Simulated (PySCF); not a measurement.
```xyz
13
charge 0, multiplicity 1
Cl    2.3366    1.4686   -0.6631
C     1.6063   -0.1217   -0.3527
C     0.3941    0.0408    0.5493
C    -0.8362    0.6974   -0.0890
C    -1.4986   -0.6670    0.1177
O    -0.3076   -1.1955    0.7123
H     1.3182   -0.5501   -1.3128
H     2.3587   -0.7503    0.1227
H     0.6980    0.4596    1.5155
H    -0.7017    0.9985   -1.1243
H    -1.2672    1.5152    0.4803
H    -1.7687   -1.2087   -0.7924
H    -2.3362   -0.6864    0.8189
```

Describe the molecule in this file.

It has 13 atoms: 4 carbon, 7 hydrogen, 1 chlorine and 1 oxygen (C4H7ClO). Its SMILES string is `ClC[C@H]1CCO1`. Independent rings (smallest set): 1 of 4 members. Among its groups: ether, C–Cl bond. This geometry has C1 symmetry. Coordination, clear cases only: 1 C tetrahedral; 1 O bent.

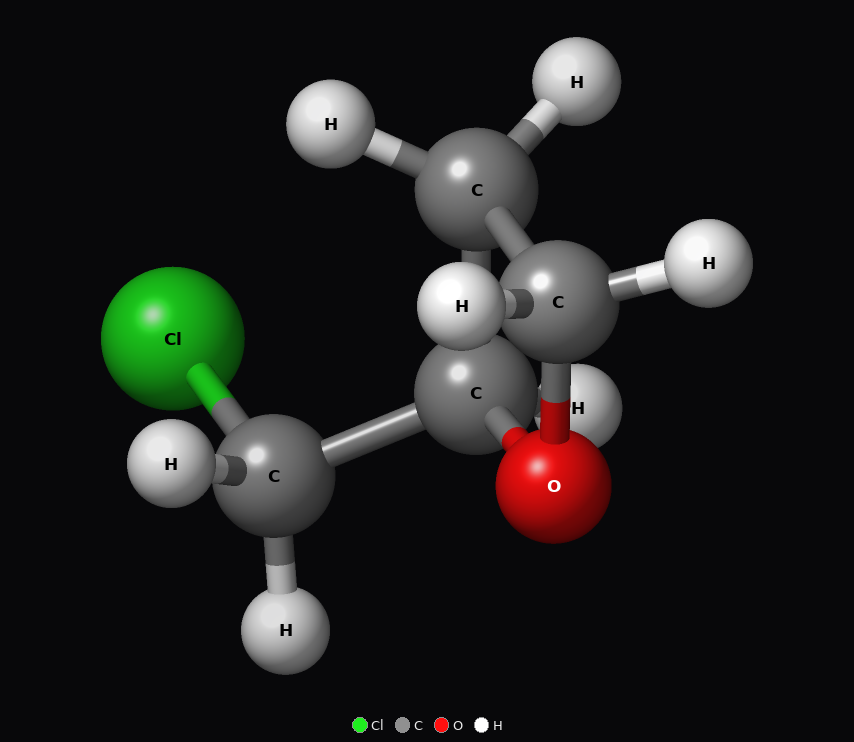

Figure drawn from computed geometries.

Timing: the TDDFT B3LYP/def2-SVPD run behind this (13 atoms in its input) took 22 s of wall time on one thread of Arm Neoverse V2, with a peak memory of 0.74 GiB. The host was shared with other jobs, which can slow a run.
